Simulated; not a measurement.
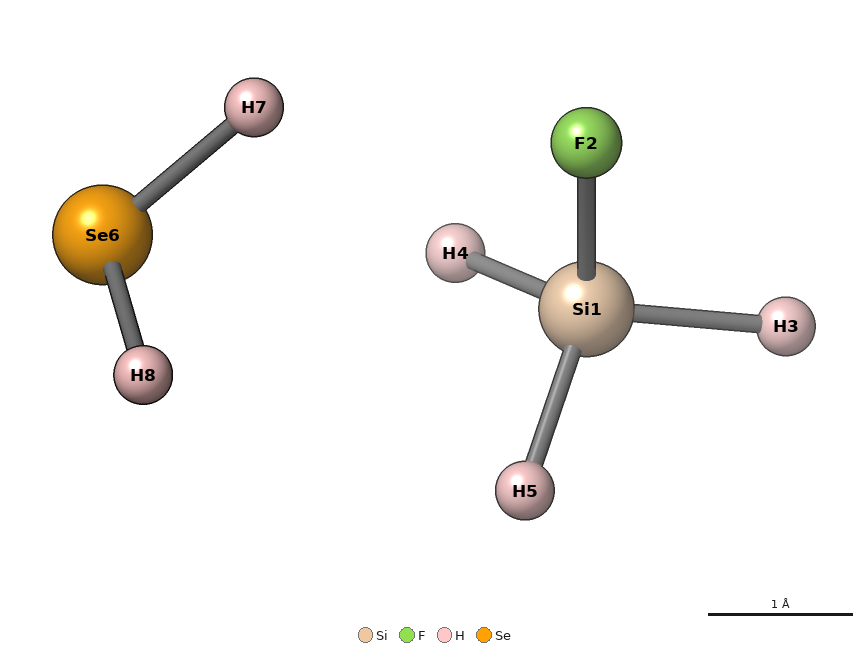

Simulated data, not a measurement (program: the program).

Orthographic view. Distant atoms are faded towards the background colour. Geometry: a pair of rigid molecules at a changed separation.

List all interatomic distances (Å) as a matrix.

| atom | Si1 | F2 | H3 | H4 | H5 | Se6 | H7 | H8 |
| --- | --- | --- | --- | --- | --- | --- | --- | --- |
| Si1 | 0.00 |  |  |  |  |  |  |  |
| F2 | 1.60 | 0.00 |  |  |  |  |  |  |
| H3 | 1.48 | 2.49 | 0.00 |  |  |  |  |  |
| H4 | 1.48 | 2.51 | 2.43 | 0.00 |  |  |  |  |
| H5 | 1.48 | 2.51 | 2.43 | 2.44 | 0.00 |  |  |  |
| Se6 | 3.69 | 3.45 | 5.17 | 3.51 | 3.53 | 0.00 |  |  |
| H7 | 3.31 | 2.46 | 4.68 | 3.46 | 3.51 | 1.47 | 0.00 |  |
| H8 | 3.98 | 3.74 | 5.38 | 4.26 | 3.33 | 1.47 | 2.10 | 0.00 |

The PBE-D4/def2-TZVPPD run behind this (8 atoms in its input) needed 1.2 s of wall time on 4 threads of Intel Xeon Platinum 8488C. The host was shared, and the program was a development build.
